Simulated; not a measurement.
# Neighbours in SrHfO₃, shell by shell

SrHfO₃ (space group Pm3̄m, No. 221), a = 4.069 Å. This is the relaxed structure, by LDA.

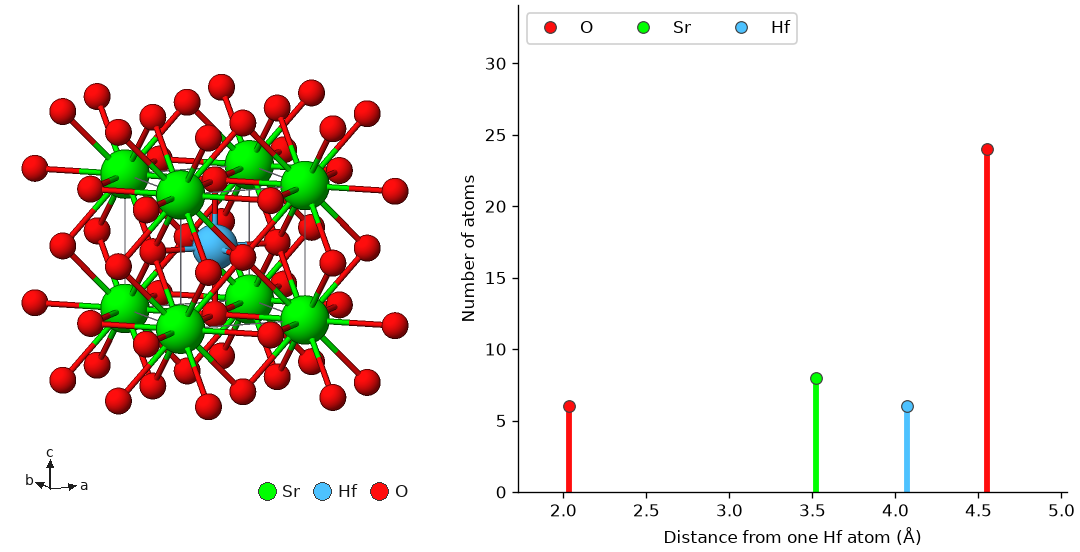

Counting outward from one Hf, the atoms come in shells: 6 O at 2.03 Å, 8 Sr at 3.52 Å, 6 Hf at 4.07 Å and 24 O at 4.55 Å. A pair distribution function has its peaks at these distances, each broadened by the atoms' motion. The nearest other Hf atoms lie 4.07 Å away, 2.00 times as far as the first shell.

| distance (Å) | element | atoms |
| --- | --- | --- |
| 2.034 | O | 6 |
| 3.523 | Sr | 8 |
| 4.069 | Hf | 6 |
| 4.549 | O | 24 |

The structure was constructed for the calculation and doesn't come from an experiment.

The run (cell relaxation, LDA, SrHfO3, 5 atoms, k-mesh 8×8×8, cutoff 420 eV) took 1.9 s on 8 threads of Arm Neoverse V2, shared host.
